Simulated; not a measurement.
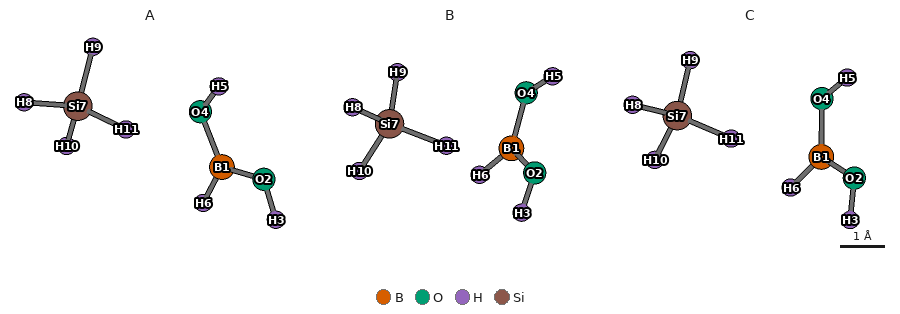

3 geometries from one relaxation of BSiH₇O₂, in shuffled order. The picture is a ball-and-stick view, seen at a tilt.

The run was meant to prepare an end point of a later path (reaction) calculation, from a guessed geometry; whether the relaxed structure still is that end point isn't judged here.

Theory: RKS B3LYP-D4/6-31G*. (no spin polarisation; force threshold 0.03 eV/Å; at most 50 steps)

Q: Order the frames from highest to lowest energy.

A: B, C, A. They are steps 0, 11, 25, at +0.250 eV, +0.046 eV relative to the last. H3 moves most after the best rigid fit: 1.34 Å. Largest moves by element: H 1.34 Å, O 0.75 Å, Si 0.50 Å, B 0.50 Å. Among the contacts that change: B1–O2 1.389 → 1.367 Å, Si7–H11 1.470 → 1.486 Å, Si7–H10 1.490 → 1.483 Å, B1–O4 1.357 → 1.363 Å. The energy falls by 0.250 eV in 22 accepted moves (25 points after the start). The largest force component goes from 0.72 to 0.026 eV/Å. The line search rejected the trial steps at points 3, 17, 24 of the run, counted from 0. The forces were under the threshold at step 7 (counted from 0), but the run went on from there. The run took 44 s on 2 threads of Arm Neoverse V2 (shared host), peak memory 0.15 GiB.

Limits of the set-up: the start holds two separate molecules, 2.2 Å apart at their closest, whose relative position is a soft coordinate.
